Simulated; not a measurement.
A series of calculations on SiH$_{2}$OCl$_{3}$F

## 1. Relaxation

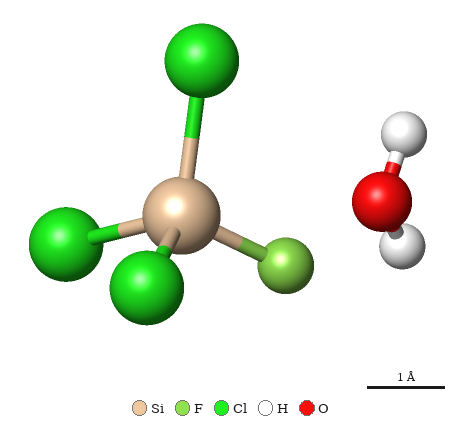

SiH$_{2}$OCl$_{3}$F, before the relaxation. Style: ball-and-stick. Shown at a tilt.

The run was meant to prepare an end point of a later path (reaction) calculation, from a guessed geometry; whether the relaxed structure still is that end point isn't judged here.

The calculation used an electronic-structure code, RKS B3LYP-D4/def2-SVP.

Input file:
```yaml
crystal:
  periodic: [false, false, false]
  atoms:
    - { symbol: Si, position_ang: [-0.803424, 0.437896, -0.634883] }
    - { symbol: F, position_ang: [-0.564309, -1.189952, -0.521815] }
    - { symbol: Cl, position_ang: [-2.282297, 0.669275, -2.034035] }
    - { symbol: Cl, position_ang: [-1.474963, 1.181243, 1.131226] }
    - { symbol: Cl, position_ang: [0.918824, 1.320083, -1.284495] }
    - { symbol: H, position_ang: [0.870033, -1.383554, 1.114164] }
    - { symbol: O, position_ang: [1.275455, -0.550659, 1.395988] }
    - { symbol: H, position_ang: [2.060681, -0.484233, 0.83385] }
basis:
  gaussian: { orbitals: def2-SVP }
hamiltonian:
  xc: b3lyp
  dispersion: d4
relax:
  f_tol: 0.03
  max_steps: 50
```

Command:
```bash
dft run input.yaml --threads 2 --pin off --max-ram 3072MiB --backend cpu --events-out ev --progress --plain --runs-dir out
```

What does the optimiser find from here?

The energy falls by 0.53 kcal/mol in 5 geometry steps. The largest force component goes from 1 to 0.029 eV/Å. H6 moves most after the best rigid fit: 0.095 Å. By element the largest moves are H 0.095 Å, F 0.055 Å, Cl 0.047 Å, O 0.028 Å, Si 0.027 Å. Some distances before and after: Si1–F2 1.649 → 1.614 Å.

History of the run:

```csv
step,"E − E(0), kcal/mol","largest force component, eV/Å"
0,0.00,1.0199
1,-0.24,0.6416
2,-0.47,0.2785
3,-0.52,0.1091
4,-0.53,0.0533
5,-0.53,0.0295
```

The structure at the end:

```xyz
8

Si   -0.8280    0.4269   -0.6321
F    -0.6150   -1.1688   -0.5216
Cl   -2.2624    0.6944   -2.0680
Cl   -1.4951    1.1961    1.1247
Cl    0.9026    1.3026   -1.2781
H     0.9450   -1.4312    1.1466
O     1.2952   -0.5676    1.4064
H     2.0577   -0.4522    0.8222
```

After the run, drawn alike:

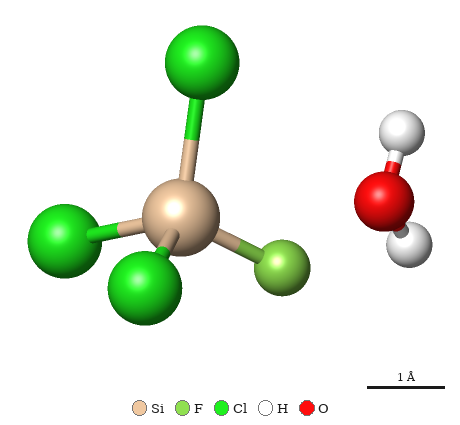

## 2. Relaxation

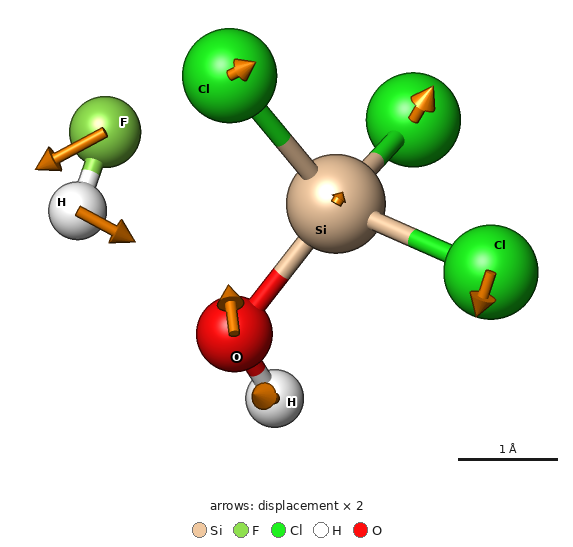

A relaxation of SiH2OCl3F. The starting structure is drawn; orange arrows show the displacements, magnified 2 times. The two geometries are superimposed by the best rigid fit.

A ball-and-stick model, seen at a tilt.

The run was meant to prepare an end point of a later path (reaction) calculation, from a guessed geometry; whether the relaxed structure still is that end point isn't judged here.

All numbers below come from RKS B3LYP-D4/def2-SVP.

Input
```yaml
crystal:
  periodic: [false, false, false]
  atoms:
    - { symbol: Si, position_ang: [-0.064192, 0.770389, -0.306667] }
    - { symbol: F, position_ang: [-1.080121, -1.874659, 0.640176] }
    - { symbol: Cl, position_ang: [-0.845147, -0.137671, -1.964208] }
    - { symbol: Cl, position_ang: [-1.468118, 1.218459, 1.099772] }
    - { symbol: Cl, position_ang: [0.821962, 2.518687, -0.933986] }
    - { symbol: H, position_ang: [-0.312104, -1.807558, 1.127838] }
    - { symbol: O, position_ang: [1.127991, -0.191544, 0.468459] }
    - { symbol: H, position_ang: [1.819728, -0.496002, -0.131385] }
basis:
  gaussian: { orbitals: def2-SVP }
hamiltonian:
  xc: b3lyp
  dispersion: d4
relax:
  f_tol: 0.03
  max_steps: 50
```

Run as
```bash
dft run input.yaml --threads 2 --pin off --max-ram 3072MiB --backend cpu --events-out ev --progress --plain --runs-dir out
```

What did the optimiser do to the structure, and how much energy did it gain?

Answer. The atom that moves furthest after the best rigid fit is F2 (0.42 Å). Largest moves by element: F 0.42 Å, H 0.34 Å, O 0.30 Å, Cl 0.26 Å, Si 0.07 Å. Among the contacts that change: Si1–O7 1.717 → 1.663 Å, F2–H6 0.912 → 0.936 Å, Si1–Cl4 2.037 → 2.033 Å. Among the angles between lasting bonds that change: Si1–O7–H8 113.2° → 117.3°, Cl3–Si1–Cl4 113.2° → 110.7°, Cl4–Si1–Cl5 108.7° → 110.7°. Among other motions, groups turn about Si1–O7 by about 35°. Over 10 geometry steps the energy falls by 19.0 kJ/mol. Largest force component: 1.4 eV/Å at the start, 0.016 eV/Å at the end. The run took 40 s on 2 threads of Intel(R) Xeon(R) Platinum 8488C (Sapphire Rapids) (shared host), peak memory 0.29 GiB.

Limits of the set-up: the start holds two separate molecules, 2.3 Å apart at their closest, whose relative position is a soft coordinate.

## 3. Path

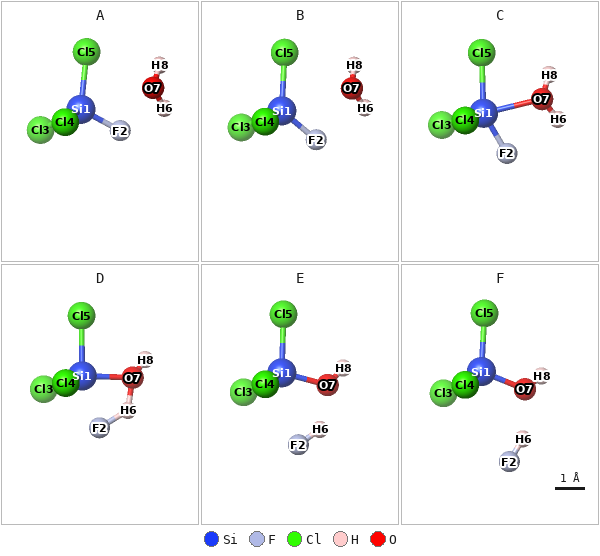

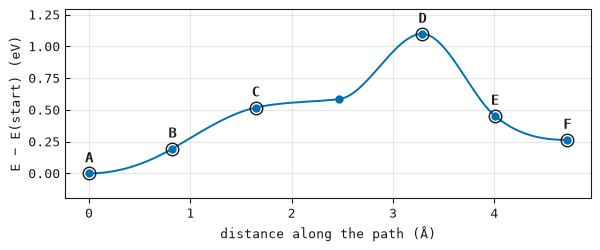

A nudged-elastic-band calculation for SiH$_{2}$OCl$_{3}$F, made up at the start of SiCl3F and H₂O. Images are numbered from 0 (start) to 6 (end). Frames A to F are images 0, 1, 2, 4, 5, 6. The picture is a ball-and-stick view, seen at a tilt.

These are results of an electronic-structure code, RKS B3LYP-D4/def2-SVP, not measurements. Run with 5 movable images; climbing image; force threshold 0.05 eV/Å; iteration limit 59; starting path through a guess of the saddle point.

> Describe the mechanism and the energy profile.

Breaking: H6–O7 (0.97 → 1.16 at the top → 1.75 Å), Si1–F2 (1.61 → 1.91 at the top → 3.30 Å). Forming: F2–H6 (2.30 → 1.21 at the top → 0.94 Å), Si1–O7 (3.11 → 1.80 at the top → 1.66 Å). The highest point, image 4, lies 1.10 eV above the start and 0.84 eV above the end; the end is at +0.26 eV relative to the start. The band is converged. At the top, the vibrational analysis gives one imaginary mode (818i cm⁻¹), as a transition state must have.

Limits of the set-up: the start holds two separate molecules, 2.3 Å apart at their closest, whose relative position is a soft coordinate.

Cost: 5.7 min on 2 threads of Intel(R) Xeon(R) Platinum 8488C (Sapphire Rapids), with other jobs on the host, peak memory 0.29 GiB.
